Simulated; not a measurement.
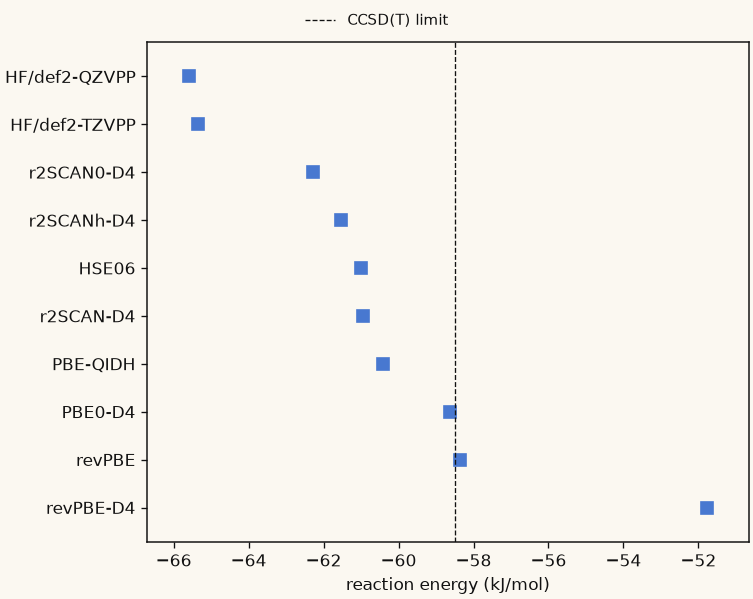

Electronic reaction energy of CH₆S₂Si ([SiH3]SCS) + BH₃O (BO) → CH₇BOSSi (OBCS[SiH3]) + H₂S (S) (SMILES in brackets) at several levels (functionals in def2-TZVPP unless a basis is named), isolated molecules at PBE0-D4 triple-zeta geometries, minima by their frequencies, no zero-point or thermal terms. The line is frozen-core CCSD(T) at the basis limit (MP2 extrapolated from triple and quadruple zeta, plus CCSD(T) less MP2 in a smaller set). PBE-QIDH holds a correlation term that converges slowly with the basis, so part of the distance to the limit is basis error. No dispersion term is added to HSE06, PBE-QIDH and revPBE.

> Which level comes closest to the line (CCSD(T) limit), and which misses most?

Closest revPBE (−58.4 kJ/mol) and PBE0-D4 (−58.6 kJ/mol), against −58.5 kJ/mol; farthest HF/def2-QZVPP (−65.6 kJ/mol).

> What range do the values span, the line included?

From −65.6 kJ/mol (HF/def2-QZVPP) to −51.8 kJ/mol (revPBE-D4).

Note: one conformer of each flexible molecule.
